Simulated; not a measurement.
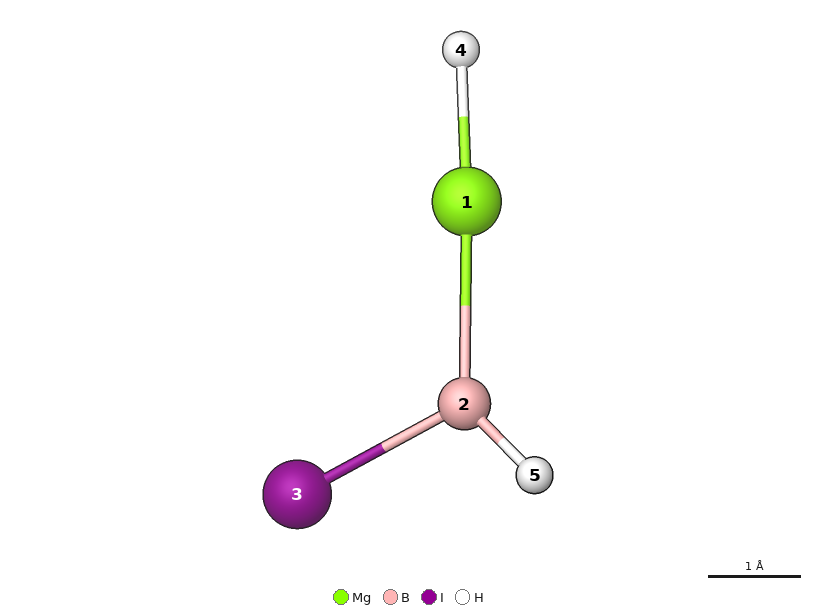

(Drawn from a calculation with the program.)

Numbered structure. Geometry: moved along internal coordinates away from the minimum.

> What is the geometry at B2?

B2 has 3 neighbours (Mg1 at 2.26, I3 at 2.15, H5 at 1.20 Å); the arrangement is trigonal planar.

> Describe the coordination of atom 1.

Mg1 has 2 neighbours (B2 at 2.26, H4 at 1.71 Å); the arrangement is linear.

The run behind this (5 atoms in its input) needed 3.3 s of wall time on 2 threads (processor not recorded). The program was a development build.
